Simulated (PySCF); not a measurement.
**C6H10 (SMILES C#CC(C)(C)C) at 6 levels**

We compute a comparison of 6 runs (HF/3-21G, HF/def2-SVP, B3LYP/6-31G*, CAM-B3LYP/6-31G*, PBE0/def2-SVP, B2PLYP/6-311+G**) of C6H10. 

The results are computed with PySCF 2.14.0.

## 1. The system as given

C6H10 has 16 atoms, charge 0, and is taken as a singlet. As SMILES, `C#CC(C)(C)C`. The shape is that of a PBE0-D4/def2-TZVP optimisation.

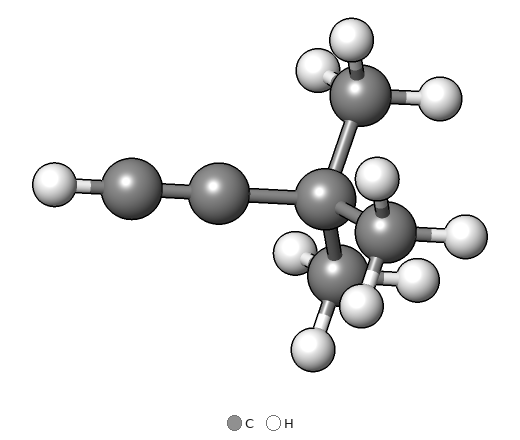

The structure, seen from a chosen angle (carbon grey, hydrogen white).

## 2. Energy and forces at HF/3-21G (run 1)

Contents of mol.xyz:

```xyz
16

C      0.396240     1.604510    -2.037340
C      0.214510     0.869470    -1.104970
C     -0.006300    -0.025180     0.031540
C      0.665170     0.566760     1.274710
C      0.600540    -1.396310    -0.282170
C     -1.512090    -0.168100     0.274130
H      0.557260     2.255720    -2.863270
H      0.506810    -0.093780     2.131360
H      0.248720     1.547370     1.512350
H      1.739640     0.680710     1.119720
H      0.137440    -1.833360    -1.168750
H      0.441530    -2.073540     0.561230
H      1.673960    -1.314840    -0.462780
H     -2.009940    -0.584870    -0.603340
H     -1.689060    -0.834960     1.122200
H     -1.964410     0.800390     0.495360
```

Contents of job.py:

```python
import pyscf.grad
from pyscf import gto

mol = gto.M(
    atom='mol.xyz',
    charge=0,
    max_memory=1860,
    verbose=3,
    basis='3-21g',
)

mf = mol.RHF()
mf.conv_tol = 1e-10
mf.kernel()
if not mf.converged:
    mf = mf.newton().run(mf.mo_coeff, mf.mo_occ)

etot = mf.e_tot
print('E(%s) = %.9f' % ('HF', etot))
grad = mf.Gradients().kernel()
dip = mf.dip_moment()
pop, q = mf.mulliken_pop()
```

Command:

```bash
$ OMP_NUM_THREADS=1 python job.py
```

Log:

```text
converged SCF energy = -231.687275053606
[... 9 lines left out ...]
Dipole moment(X, Y, Z, Debye): -0.09475, -0.38509,  0.49050
[... 91 lines left out ...]
charge of   15H =      0.20920
```

Run time: 4.5 s. Hardware: 1 thread of Arm Neoverse V1, shared host; peak memory 0.15 GiB.

## 3. Energy and gradient at HF/def2-SVP (run 2)

Contents of calc.py:

```python
# 1-Butyne, 3,3-dimethyl-
import pyscf.grad
from pyscf import gto, scf

mol = gto.M(
    atom='''
C      0.748785     3.032084    -3.850015
C      0.405365     1.643060    -2.088091
C     -0.011905    -0.047583     0.059602
C      1.256989     1.071021     2.408853
C      1.134856    -2.638643    -0.533224
C     -2.857436    -0.317663     0.518031
H      1.053069     4.262693    -5.410796
H      0.957732    -0.177219     4.027687
H      0.470013     2.924106     2.857927
H      3.287443     1.286355     2.115964
H      0.259724    -3.464548    -2.208617
H      0.834371    -3.918423     1.060571
H      3.163326    -2.484687    -0.874527
H     -3.798236    -1.105244    -1.140147
H     -3.191861    -1.577846     2.120651
H     -3.712197     1.512518     0.936095
''',
    spin=0,
    basis='def2-svp',
    max_memory=1860,
    charge=0,
    verbose=4,
    unit='bohr',
)

hf = scf.RHF(mol)
hf.conv_tol = 1e-10
hf.kernel()
if not hf.converged:
    hf = hf.newton().run(hf.mo_coeff, hf.mo_occ)

e_tot = hf.e_tot
print('E = %.10f Eh' % e_tot)
grad = hf.Gradients().kernel()
hf.analyze()
```

Command:

```bash
$ OMP_NUM_THREADS=1 python calc.py
```

Log:

```text
PySCF version 2.14.0

[... 105 lines left out ...]
MO #14  energy= -0.609155495213189 occ= 2
[... 23 lines left out ...]
MO #38  energy= 0.404436505217735  occ= 0
[... 23 lines left out ...]
MO #62  energy= 0.97086544228131   occ= 0
[... 23 lines left out ...]
MO #86  energy= 1.82535694795583   occ= 0
[... 23 lines left out ...]
MO #110 energy= 2.53104768681327   occ= 0
[... 23 lines left out ...]
MO #134 energy= 4.26170200450401   occ= 0
[... 153 lines left out ...]
Dipole moment(X, Y, Z, Debye): -0.09308, -0.37822,  0.48166
```

It took 24 s on 1 thread of Arm Neoverse V1, shared host; peak memory 0.42 GiB.

Runs 3 to 5 aren't shown in full; the table further down has their settings and results.

## 4. A single-point energy at B2PLYP/6-311+G(d,p) (run 6)

Contents of job.py:

```python
from pyscf import gto, dft, mp

mol = gto.Mole()
mol.atom = '''
C      0.396240     1.604510    -2.037340
C      0.214510     0.869470    -1.104970
C     -0.006300    -0.025180     0.031540
C      0.665170     0.566760     1.274710
C      0.600540    -1.396310    -0.282170
C     -1.512090    -0.168100     0.274130
H      0.557260     2.255720    -2.863270
H      0.506810    -0.093780     2.131360
H      0.248720     1.547370     1.512350
H      1.739640     0.680710     1.119720
H      0.137440    -1.833360    -1.168750
H      0.441530    -2.073540     0.561230
H      1.673960    -1.314840    -0.462780
H     -2.009940    -0.584870    -0.603340
H     -1.689060    -0.834960     1.122200
H     -1.964410     0.800390     0.495360
'''
mol.max_memory = 1860
mol.basis = '6-311+g**'
mol.charge = 0
mol.spin = 0
mol.verbose = 3
mol.build()

myscf = dft.RKS(mol)
myscf.xc = '0.53*HF + 0.47*B88, 0.73*LYP'
myscf.grids.level = 5
myscf.conv_tol = 1e-10
myscf.kernel()
if not myscf.converged:
    myscf = myscf.newton().run(myscf.mo_coeff, myscf.mo_occ)

pt = mp.MP2(myscf, frozen=6).run()
e_final = myscf.e_tot + 0.27 * pt.e_corr
print('PT2 part  %.8f' % (0.27 * pt.e_corr))
print('E(%s) = %.9f' % ('B2PLYP', e_final))
dip = myscf.dip_moment()
pop, q = myscf.mulliken_pop()
```

Command:

```bash
$ OMP_NUM_THREADS=1 python job.py
```

Log:

```text
converged SCF energy = -234.102125663058
[... 4 lines left out ...]
Dipole moment(X, Y, Z, Debye): -0.10883, -0.44218,  0.56302
[... 209 lines left out ...]
charge of   15H =      0.14132
```

Wall time 2.6 min (1 thread of Arm Neoverse V1, shared host); peak memory 2.7 GiB.

## 5. All runs side by side

```csv
run,level,integration grid,task,energy (Eh),dipole moment (D),HOMO energy (eV),LUMO energy (eV),wall time
1,HF/3-21G,–,gradient,-231.687275,0.63,-10.27,6.30,4.5 s
2,HF/def2-SVP,–,gradient,-232.801859,0.62,-10.40,4.60,24 s
3,B3LYP/6-31G* (spherical functions),5,gradient,-234.589876,0.58,-7.01,1.81,69 s
4,CAM-B3LYP/6-31G* (spherical functions),5,gradient,-234.438861,0.56,-8.64,3.29,1.8 min
5,PBE0/def2-SVP,5,gradient,-234.130453,0.67,-7.59,1.65,1.8 min
6,B2PLYP/6-311+G**,5,energy,-234.395283,0.72,-8.67,0.85,2.6 min
```

## 6. Results

```
                                  quantity          value
                       run 6: total energy  -234.39528 Eh
           run 6: dipole moment (SCF part)         0.72 D
  run 6: HOMO energy (SCF part's orbitals)       -8.67 eV
  run 6: LUMO energy (SCF part's orbitals)        0.85 eV
run 6: HOMO–LUMO gap (SCF part's orbitals)        9.51 eV
```

**Reading.** The dipole moment (its size) runs from 0.56 D (CAM-B3LYP/6-31G*) to 0.72 D (B2PLYP/6-311+G**). The two ends differ in method and basis. A double hybrid's value is that of its SCF part. The HOMO–LUMO gap runs from 8.82 eV (B3LYP/6-31G*) to 16.58 eV (HF/3-21G). Totals of different functionals can't be ranked against each other. All runs together took 7.9 min, the longest 2.6 min.
